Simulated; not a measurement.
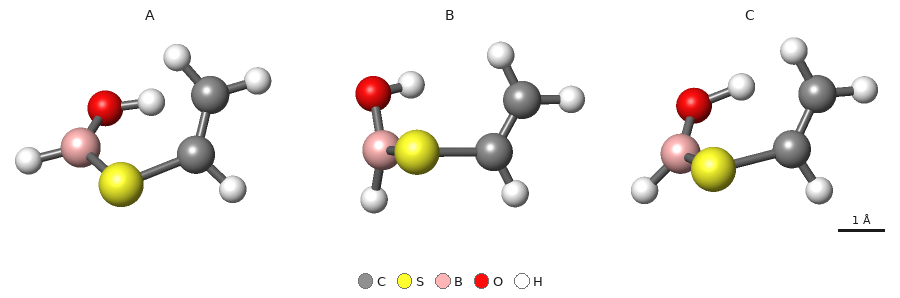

3 geometries from one relaxation of C₂H₅BOS, in shuffled order. The picture is a ball-and-stick view, seen at a tilt.

The run prepares the start of a later molecular dynamics calculation, from a guessed geometry.

Theory: RKS PBE-D4/STO-3G. Settings: no spin polarisation; force threshold 0.02 eV/Å; at most 40 steps.

Q: Order the frames from highest to lowest energy.

A: B, C, A. They are steps 0, 6, 17, at +253.6 kJ/mol, +73.9 kJ/mol relative to the last. An H atom moves most after the best rigid fit: 1.40 Å. Largest moves by element: H 1.40 Å, O 0.79 Å, S 0.79 Å, C 0.35 Å, B 0.07 Å. Near-neighbour distances that change, for instance: B–H 1.255 → 1.177 Å, B–S 1.884 → 1.811 Å, H–O 0.973 → 1.045 Å, C–H 1.040 → 1.108 Å. Bond angles that change, for instance: C–C–S 118.8° → 125.9°, S–B–O 121.5° → 126.1°, C–C–H 122.4° → 118.8°. Among other motions, groups turn about B–O by about 90°, B–S by about 85°, C–S by about 40°. After 17 geometry steps the energy has fallen by 253.6 kJ/mol. Largest force component: 3.5 eV/Å at the start, 0.01 eV/Å at the end. Cost: 32 s on 1 thread of Arm Neoverse V2 (shared host), peak memory 0.14 GiB.

Limits of the set-up: STO-3G is a minimal basis, so the numbers are rough.
